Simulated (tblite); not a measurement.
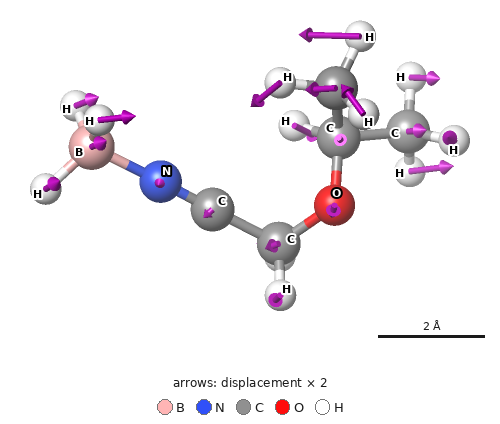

This is a relaxation of C5H12BNO. The starting structure is drawn; purple arrows show the displacements, 2 times their true length. The two geometries are superimposed by the best rigid fit.

Style: ball-and-stick. Shown at a tilt.

Computed with tblite, GFN2-xTB geometry optimisation, gas phase. 

> What happened in the run?

After 135 geometry steps the energy has fallen by 40.0 kJ/mol. The largest move after the best rigid fit is that of an H atom, 0.67 Å. By element the largest moves are H 0.67 Å, C 0.37 Å, B 0.27 Å, O 0.21 Å, N 0.10 Å. Some distances before and after: C–O 1.370 → 1.432 Å, B–N 1.511 → 1.457 Å, C–H 1.133 → 1.086 Å, C–O 1.365 → 1.400 Å. Among the angles between lasting bonds that change: N–B–H 111.3° → 106.3°, H–B–H 108.3° → 113.1°, N–B–H 109.8° → 105.6°. Among other motions, groups turn about C–O by about 20°. The run took 0.73 s on 1 thread of INTEL(R) XEON(R) PLATINUM 8581C CPU @ 2.30GHz (shared host).

Hardware: one thread of Intel Xeon Platinum 8581C. The machine was shared with other jobs.
